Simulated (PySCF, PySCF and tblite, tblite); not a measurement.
# C6H11NS: a path driven as rotation about a bond, and NMR exchange, part 2 of 2

PySCF and tblite. Atoms count from 0. Earlier steps stand in the parts before.

## 8. Shieldings, end: BHandHLYP/pcSseg-1

The job: settings as JSON, then the geometry in Å.

```
{"job": {"kind": "nmr", "xc": "BHandHLYP", "basis": "pcSseg-1", "pop": false}, "charge": 0, "multiplicity": 1}
C     -1.964012    -1.655818    -0.387254
N     -1.843596    -0.221649    -0.423828
C     -0.721339     0.481222    -0.149610
C     -0.858447     1.959610    -0.257273
C      0.446025    -0.147619     0.200720
C      1.690762     0.435954     0.515514
C      2.790382    -0.523035     0.872089
S      2.039111     2.053369     0.524684
H     -1.276763    -2.125407    -1.096306
H     -2.980468    -1.932989    -0.654655
H     -1.748635    -2.042524     0.612663
H     -2.666199     0.302338    -0.672060
H     -0.153757     2.347437    -0.991662
H     -0.596508     2.429091     0.689963
H     -1.870381     2.246415    -0.537737
H      0.433390    -1.228095     0.250223
H      3.703045     0.018041     1.106581
H      2.984482    -1.201146     0.040499
H      2.502930    -1.124518     1.734932
```

Standard output:

```text
coarse grid: 16024 points
cycle   1  E = -687.8090026982  dE =  1.346e+00  |g| = 4.737e-01  |ddm| = 3.965e+00
cycle   2  E = -687.8117595648  dE = -2.757e-03  |g| = 5.279e-01  |ddm| = 1.536e+00
cycle   3  E = -687.8908871680  dE = -7.913e-02  |g| = 9.034e-02  |ddm| = 8.935e-01
cycle   4  E = -687.8929106160  dE = -2.023e-03  |g| = 3.829e-02  |ddm| = 1.396e-01
cycle   5  E = -687.8933104398  dE = -3.998e-04  |g| = 1.075e-02  |ddm| = 6.678e-02
cycle   6  E = -687.8933418506  dE = -3.141e-05  |g| = 4.671e-03  |ddm| = 1.835e-02
cycle   7  E = -687.8933495016  dE = -7.651e-06  |g| = 1.461e-03  |ddm| = 7.790e-03
final grid: 149080 points
cycle   8  E = -687.9345246687  dE = -2.545e-05  |g| = 4.030e-03  |ddm| = 2.889e-02
cycle   9  E = -687.9345251917  dE = -5.230e-07  |g| = 3.864e-03  |ddm| = 7.486e-03
cycle  10  E = -687.9345287312  dE = -3.540e-06  |g| = 5.608e-04  |ddm| = 4.030e-03
cycle  11  E = -687.9345288131  dE = -8.189e-08  |g| = 1.771e-04  |ddm| = 8.481e-04
cycle  12  E = -687.9345288220  dE = -8.929e-09  |g| = 3.684e-05  |ddm| = 3.046e-04
cycle  13  E = -687.9345288225  dE = -5.043e-10  |g| = 1.511e-05  |ddm| = 8.541e-05
converged SCF energy = -687.9345288225

GIAO shielding tensors (ppm)
atom      isotropic    diamagn.    paramagn.     s11        s22        s33       span
  0 C      155.437     244.047     -88.610    133.327    150.132    182.851     49.524
  1 N      156.948     328.570    -171.622    100.614    157.728    212.502    111.888
  2 C       12.010     255.916    -243.906    -82.501    -20.868    139.401    221.902
  3 C      154.963     246.227     -91.264    149.013    149.719    166.157     17.144
  4 C       78.644     259.617    -180.973     -8.955     90.179    154.707    163.663
  5 C      -60.912     255.420    -316.333   -229.314   -106.427    153.005    382.319
  6 C      142.899     246.322    -103.423    107.421    136.019    185.256     77.836
  7 S     -173.694    1058.334   -1232.027  -1004.688   -126.293    609.900   1614.588
  8 H       28.972      30.196      -1.224     25.318     26.536     35.062      9.744
  9 H       29.019      27.761       1.258     24.327     27.488     35.243     10.916
 10 H       28.972      30.028      -1.055     25.315     26.532     35.070      9.755
 11 H       28.174      34.984      -6.810     19.411     30.460     34.653     15.242
 12 H       28.306      29.062      -0.756     23.027     28.710     33.181     10.154
 13 H       28.256      29.022      -0.766     22.931     28.760     33.077     10.145
 14 H       30.484      30.162       0.322     25.654     30.855     34.942      9.288
 15 H       25.912      37.549     -11.637     22.211     22.662     32.863     10.652
 16 H       29.011      29.280      -0.269     24.712     29.851     32.470      7.757
 17 H       29.025      29.249      -0.224     25.268     28.831     32.978      7.710
 18 H       29.037      29.177      -0.140     25.241     28.888     32.982      7.742
```

Run time: 30 s. Hardware: 1 thread of Arm Neoverse V1, shared host; peak memory 0.9 GiB.

Key values: HOMO -6.39 eV, LUMO -0.35 eV; dipole 6.38 D.

## 9. The path in numbers

The job: settings as JSON, then the geometry in Å.

```
{"job": {"smiles": "CNC(C)=CC(C)=S", "charge": 0, "mult": 1, "motion": "rotation", "what": "diene or enone", "atoms": [4, 5], "drives": [{"terms": [["t", [2, 4, 5, 6], 0.25], ["t", [2, 4, 5, 7], 0.25], ["t", [15, 4, 5, 6], 0.25], ["t", [15, 4, 5, 7], 0.25]], "by": 180, "n": 12}], "study": "path", "level": {"kind": "nmr", "xc": "BHandHLYP", "basis": "pcSseg-1"}, "fields": [250, 300, 500], "first": 5, "seed": 691, "kind": "path"}, "charge": 0, "multiplicity": 1}
C     -1.996518    -1.375495    -1.322704
N     -1.778183    -0.246581    -0.456011
C     -0.580582     0.133066     0.054449
C     -0.644433     1.347788     0.928529
C      0.554687    -0.571810    -0.238440
C      1.896467    -0.381958     0.162198
C      2.359773     0.720180     1.060918
S      3.031841    -1.450984    -0.400293
H     -1.424172    -1.275527    -2.248634
H     -3.053488    -1.429934    -1.570517
H     -1.702682    -2.308042    -0.833840
H     -2.584139     0.303949    -0.212421
H     -1.665070     1.720351     0.998597
H     -0.019119     2.142737     0.529126
H     -0.296905     1.117937     1.932956
H      0.437918    -1.427915    -0.887144
H      3.433879     0.632896     1.206983
H      1.872806     0.663057     2.033423
H      2.148115     1.695535     0.624947
```

Standard output:

```text
stationary points (kcal/mol above the start)
  n  kind          group   xTB      DFT    lowest mode
  0  minimum      Cs       0.00     0.00      32.7
  1  saddle       C1       8.92     8.43    -129.5
  2  minimum      Cs      -3.41    -3.17      48.5

GFN2-xTB energies: T/K, barrier G, reaction G (kcal/mol), k forward, k back (1/s)
 150.00     8.24    -3.54       6.17   4.24e-05
 200.00     8.33    -3.53   6.59e+03      0.917
 250.00     8.43    -3.52   4.44e+05        374
 298.15     8.54    -3.51   6.85e+06   1.85e+04
 350.00     8.66    -3.49   5.71e+07   3.76e+05
 400.00     8.78    -3.48   2.65e+08    3.3e+06
 500.00     9.05    -3.47   2.31e+09   7.07e+07

BHandHLYP/pcSseg-1 + D3(BJ) energies: T/K, barrier G, reaction G (kcal/mol), k forward, k back (1/s)
 150.00     7.74    -3.31       32.7   0.000492
 200.00     7.83    -3.30    2.3e+04       5.76
 250.00     7.93    -3.28   1.21e+06   1.63e+03
 298.15     8.04    -3.27   1.59e+07   6.34e+04
 350.00     8.16    -3.26   1.17e+08   1.07e+06
 400.00     8.29    -3.25   4.95e+08   8.28e+06
 500.00     8.55    -3.23   3.82e+09   1.47e+08
```

Barriers by level (kcal/mol; entropies in cal/(mol K)). Zero-point and thermal terms come from xTB in every row. ΔG‡ leaves symmetry out; the rate counts equivalent paths (a factor of 2); effective ΔG‡, where given, is the barrier that would give that rate by Eyring's equation alone:

| level | ΔE‡ | with zero-point | ΔH‡ | ΔS‡ | ΔG‡ (298 K) | ΔE of reaction | k at 298 K (1/s) | effective ΔG‡ |
| --- | --- | --- | --- | --- | --- | --- | --- | --- |
| GFN2-xTB | 8.92 | 8.07 | 7.66 | -3.0 | 8.54 | -3.41 | 6.8e+06 | 8.13 |
| BHandHLYP/pcSseg-1 + D3(BJ) | 8.43 | 7.57 | 7.16 | -3.0 | 8.04 | -3.17 | 1.6e+07 | 7.63 |

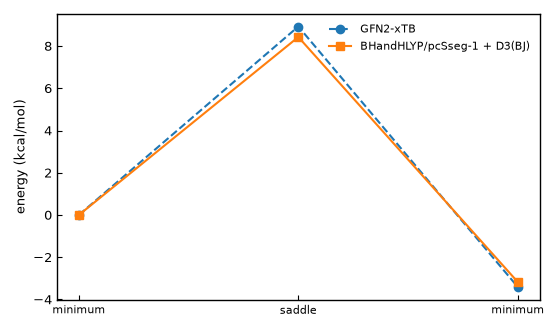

The xTB stationary points, at both levels.

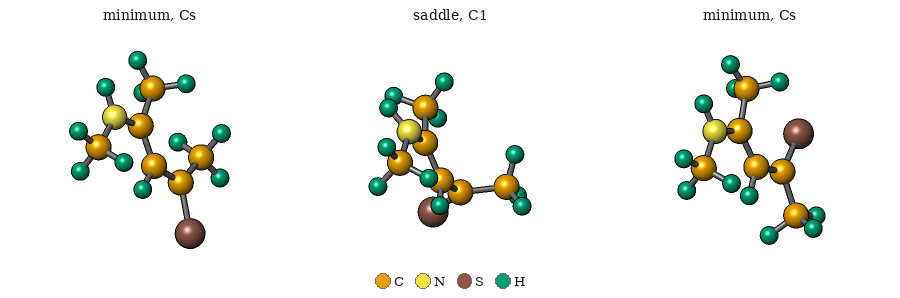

The stationary points in order.

Sites that the driver pairs across this motion, and where their lines would merge (no couplings; faster rotations or exchange between molecules can average them sooner):

| nucleus | sites: shielding (ppm) | proton frequency (MHz) | spread (Hz) | coalescence (K) | lines at 298 K |
| --- | --- | --- | --- | --- | --- |
| 13C | C2: 29.5; C2 (end): 12.0 | 500 | 2198 | not given | – |
| 13C | C4: 69.4; C4 (end): 78.6 | 500 | 1157 | not given | – |
| 13C | C3: 161.6; C3 (end): 155.0 | 500 | 831 | not given | – |
| 13C | C6: 148.3; C6 (end): 142.9 | 500 | 676 | not given | – |
| 15N | N1: 165.8; N1 (end): 156.9 | 500 | 450 | not given | – |
| 1H | H15: 25.20; H15 (end): 25.91 | 500 | 355 | not given | – |
| 1H | H12, H13, H14: 29.66; H12, H13, H14 (end): 29.02 | 500 | 321 | not given | – |
| 13C | C5: -62.7; C5 (end): -60.9 | 500 | 225 | not given | – |

A dash: the driver gave no coalescence for this row (it judged the minor form too scarce).

Rows that set an atom against itself at the end compare its shielding in the two forms.

## 10. What came out

What follows sums up all 2 parts.

| quantity | value |
| --- | --- |
| barrier (BHandHLYP/pcSseg-1 + D3(BJ)) | ΔE‡ 8.4, ΔG‡(298 K) 8.0 kcal/mol |
| barrier (GFN2-xTB) | ΔE‡ 8.9 kcal/mol |
| rate at 298 K | 1.6e+07 s⁻¹ |
| end of the path | -3.2 kcal/mol from the start |

DFT puts the top 8.4 kcal/mol above the start (xTB: 8.9); the rate from the DFT barrier is 1.6e+07 s⁻¹ at 298 K. An error of 1.4 kcal/mol changes that rate tenfold.
